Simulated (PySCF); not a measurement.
## C₆H₁₂S: excited-state calculation

System: C₆H₁₂S (2-ethyltetrahydrothiophene).
Method: TDA wB97X-D/IGLO-II, vertical, IEF-PCM benzene (non-equilibrium linear response), core orbitals frozen in the response (PySCF 2.14.0).

The geometry comes from this level: GFN2-xTB. It belongs to a series of runs on one base structure; here: solvent benzene; wB97X-D/IGLO-II; 1 states, TDA; aux def2-qzvpp-jkfit.

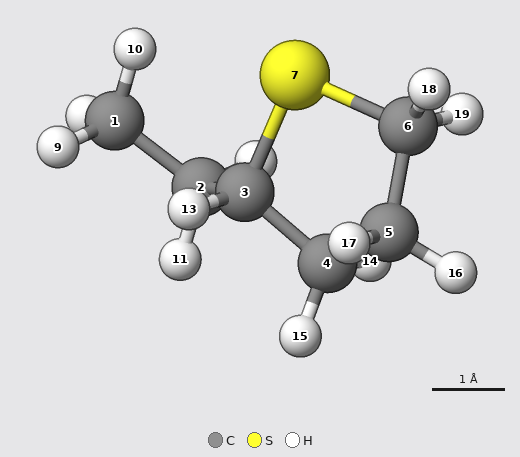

The structure as given in the input (ball-and-stick view, seen at a tilt; atoms are numbered from 1 in the order of the input). Bond lengths as drawn: C–C 1.52 to 1.53 Å, C–H 1.09 Å and C–S 1.83 to 1.85 Å.

**Summary**

- outcome: converged
- total energy: −634.020939 hartree
- HOMO: −7.93 eV
- LUMO: 2.91 eV
- dipole moment: 2.32 D
- mean polarisability: 95.02 a.u.
- lowest singlet excitation: 5.44 eV
- hardware: 1 CPU thread, shared host
- wall time: 40 s
- peak memory: 1.1 GiB

**Notes**

Settings chosen away from the usual ones: solvent benzene; wB97X-D/IGLO-II; 1 states, TDA; aux def2-qzvpp-jkfit.

**Input**
```
{"job": {"kind": "uv", "xc": "wB97X-D", "basis": "IGLO-II", "solvent": "benzene", "nstates": 1, "ntriplets": 2, "tda": true, "scf": {"aux": "def2-qzvpp-jkfit"}}, "charge": 0, "multiplicity": 1}
C      2.715827     0.486259    -0.121774
C      1.578457    -0.523803    -0.050972
C      0.248412     0.082925    -0.473620
C     -0.895118    -0.926208    -0.505930
C     -2.192885    -0.143012    -0.356044
C     -1.990360     0.759039     0.848258
S     -0.287153     1.401701     0.703749
H      3.645022     0.038694     0.221999
H      2.855183     0.834709    -1.142833
H      2.488330     1.345169     0.505885
H      1.795691    -1.372470    -0.706376
H      1.488537    -0.899116     0.970982
H      0.355436     0.573963    -1.445239
H     -0.788001    -1.619800     0.331777
H     -0.874202    -1.500123    -1.433037
H     -3.051034    -0.800387    -0.210651
H     -2.363842     0.462655    -1.248440
H     -2.672737     1.605685     0.874023
H     -2.065366     0.203370     1.783856
```

The first line tells a small driver script what to run in PySCF; the rest is the geometry in Å.

Run as:
```bash
OMP_NUM_THREADS=1 python <driver script> task.json out
```

**Log**
```
final grid: 143464 points
cycle   1  E = -633.9927230397  dE =  9.854e-01  |g| = 3.188e-01  |ddm| = 3.224e+00
cycle   2  E = -634.0126697451  dE = -1.995e-02  |g| = 1.884e-01  |ddm| = 4.792e-01
cycle   3  E = -634.0203880979  dE = -7.718e-03  |g| = 4.903e-02  |ddm| = 1.812e-01
cycle   4  E = -634.0208966897  dE = -5.086e-04  |g| = 1.176e-02  |ddm| = 4.168e-02
cycle   5  E = -634.0209322476  dE = -3.556e-05  |g| = 4.843e-03  |ddm| = 1.748e-02
cycle   6  E = -634.0209389169  dE = -6.669e-06  |g| = 9.064e-04  |ddm| = 6.120e-03
cycle   7  E = -634.0209393056  dE = -3.887e-07  |g| = 3.320e-04  |ddm| = 2.811e-03
cycle   8  E = -634.0209393426  dE = -3.705e-08  |g| = 9.271e-05  |ddm| = 6.773e-04
cycle   9  E = -634.0209393461  dE = -3.496e-09  |g| = 3.109e-05  |ddm| = 2.588e-04
cycle  10  E = -634.0209393464  dE = -2.949e-10  |g| = 7.639e-06  |ddm| = 6.262e-05
converged SCF energy = -634.0209393464

Static polarisability (au): isotropic 95.018, principal 79.356 94.784 110.914

Singlet excitations
state   eV       nm        f      main configurations
  1   5.4446    227.7   0.00095   H->L 0.91

Triplet excitations (Tamm-Dancoff, eV): 4.9456 6.0928
```

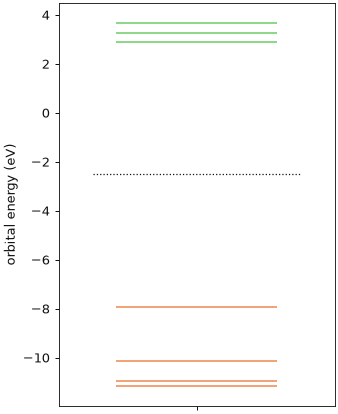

Orbital energies near the frontier; the dotted line parts filled from empty levels, and levels within 0.02 eV of each other stand side by side. Highest filled −7.93 eV, lowest empty 2.91 eV, 10.84 eV apart.

Hardware used: one thread of Arm Neoverse V2. The machine was shared with other jobs.
